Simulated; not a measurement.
CH$_{4}$IInO (SMILES O[CH2][InH][I])

Input

```
crystal:
  periodic: [false, false, false]
  atoms:
    - {symbol: O, position_ang: [-0.283387, 1.648520, -0.093805]}
    - {symbol: C, position_ang: [0.348974, 0.671759, 0.685095]}
    - {symbol: In, position_ang: [0.381047, -1.260328, -0.315648]}
    - {symbol: I, position_ang: [-1.833866, -1.135650, -1.875693]}
    - {symbol: H, position_ang: [-1.086913, 1.279802, -0.482030]}
    - {symbol: H, position_ang: [-0.134254, 0.531566, 1.661526]}
    - {symbol: H, position_ang: [1.373830, 0.999916, 0.866584]}
    - {symbol: H, position_ang: [1.234569, -2.735576, -0.446028]}
basis:
  gaussian: {orbitals: def2-TZVPP}
hamiltonian: {xc: pbe0, dispersion: d4}
output: {orbitals: {seedname: orbitals}}
```

Launched as:

```sh
dft run in.yaml --threads 2 --pin off --events-out ev --progress --plain --max-ram 4352MiB
```

Geometry: PBE0-D4/def2-TZVP; core potentials replace the inner electrons of In and I.

The calculation used RKS PBE0-D4/def2-TZVPP.

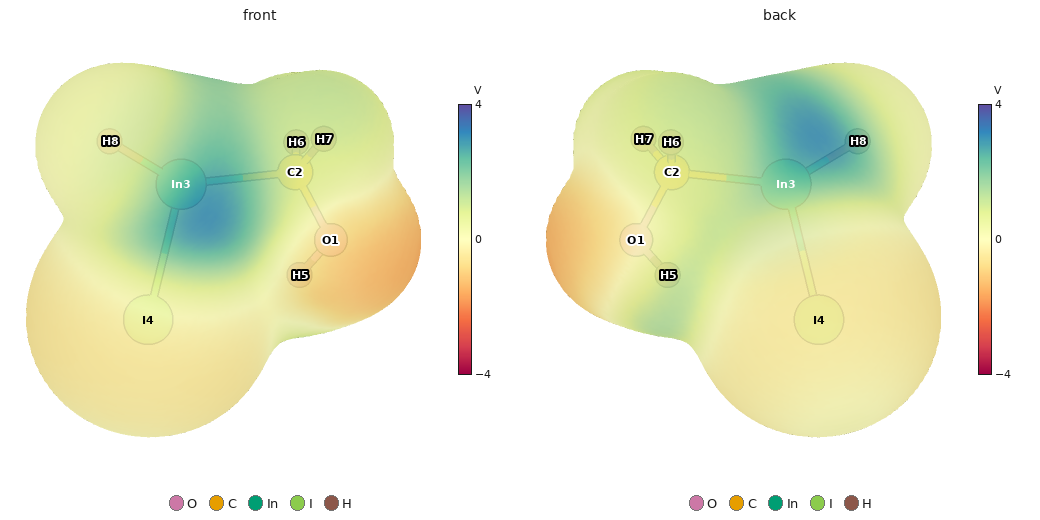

Figure 1. The molecular electrostatic potential painted on the density surface at 0.002 e/bohr³, seen from the front and from behind; red is negative and blue positive.

Question: Which sites attract a positive test charge, and which a negative one?

Answer: A positive charge is drawn to the negative regions and a negative charge to the positive ones. The most negative region (about −1.5 V) lies over O1, the most positive (about +3.0 V) over In3. O1 is a likely acceptor of a hydrogen bond.

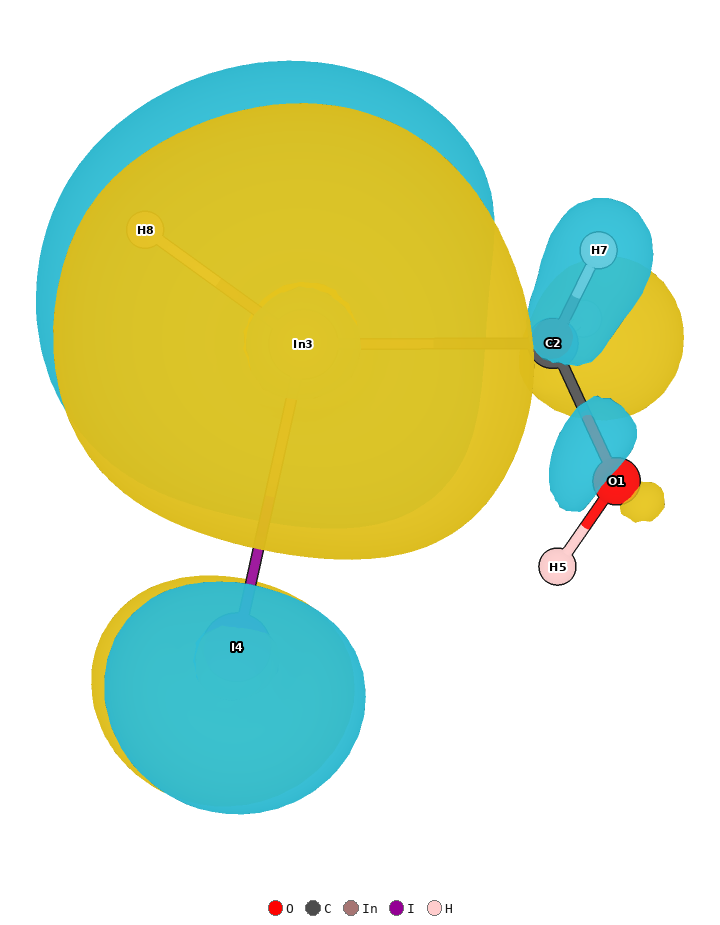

Figure 2. One frontier orbital at ±0.05 Å⁻³ᐟ² (yellow and cyan are the two phases), seen across its widest extent.

Question: Which orbital is it: HOMO or LUMO?

Answer: The LUMO, at −1.94 eV. It lies mainly on In3 (about 75 %) and I4 (about 10 %).

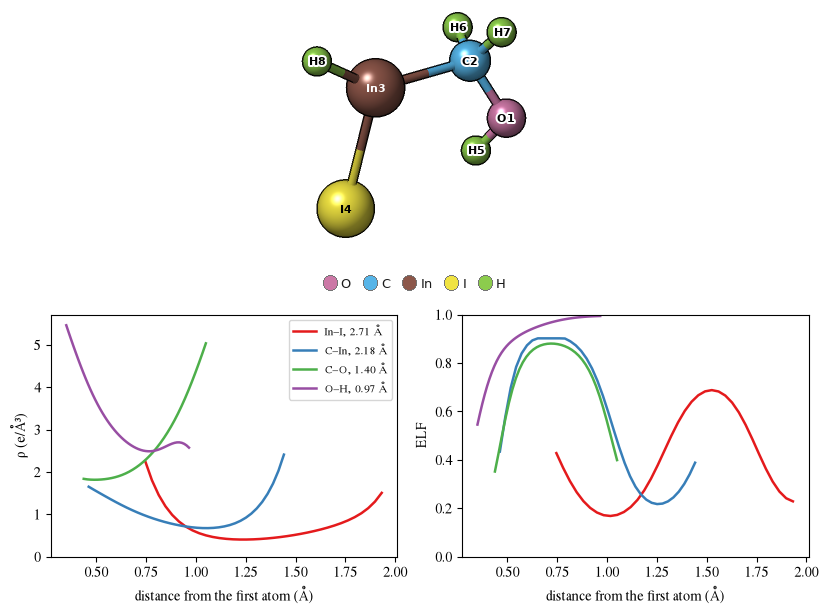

Figure 3. Electron density and electron localisation function along straight lines between neighbouring atoms. The curves leave out the atomic cores. The structure is drawn too.

Question: Compare the contacts.

Answer: In–I (2.71 Å): ρ at the midpoint is about 0.43 e/Å³; the ELF peaks at about 0.70 in the valence shell of I, 1.2 Å from its nucleus, and drops to about 0.15 between the two atoms.
C–In (2.18 Å): ρ at the midpoint is about 0.68 e/Å³; the ELF peaks at about 0.90 in the valence shell of C, 0.7 Å from its nucleus, and drops to about 0.20 between the two atoms.
C–O (1.40 Å): ρ is about 2.1 e/Å³ halfway, with its minimum of 1.8 e/Å³ about 0.5 Å from C; the ELF peaks at about 0.90 between the atoms; a polar covalent bond.
O–H (0.97 Å): ρ at the midpoint is about 3.8 e/Å³; the ELF climbs to about 1 towards the hydrogen, as it does in any bond to H; an ordinary covalent bond to hydrogen.

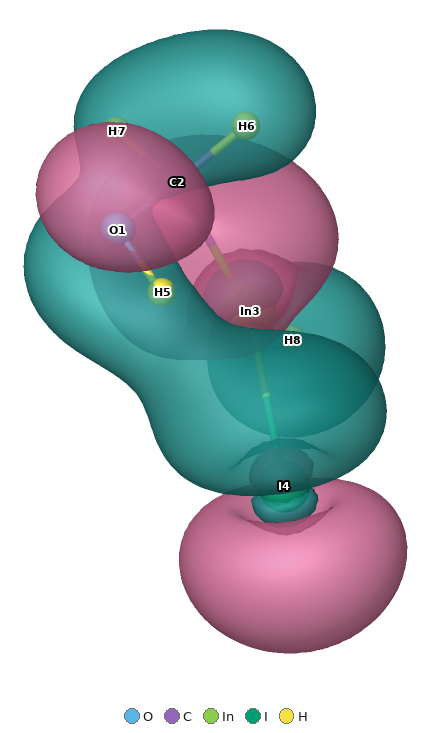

Figure 4. The HOMO at ±0.06 Å⁻³ᐟ² (teal and pink are the two phases), seen at an oblique angle.

Question: Describe this orbital and give its energy.

Answer: It lies mainly on O1 (about 25 %), I4 (about 25 %), C2 (about 20 %) and In3 (about 15 %). Its energy is −7.15 eV.

Run time: a run of the PBE0-D4/def2-TZVPP single point behind this (8 atoms in its input) took 3.5 s of wall time on 2 threads of Intel Xeon Platinum 8488C. The host was shared, so the time is rough. The program was a development build.
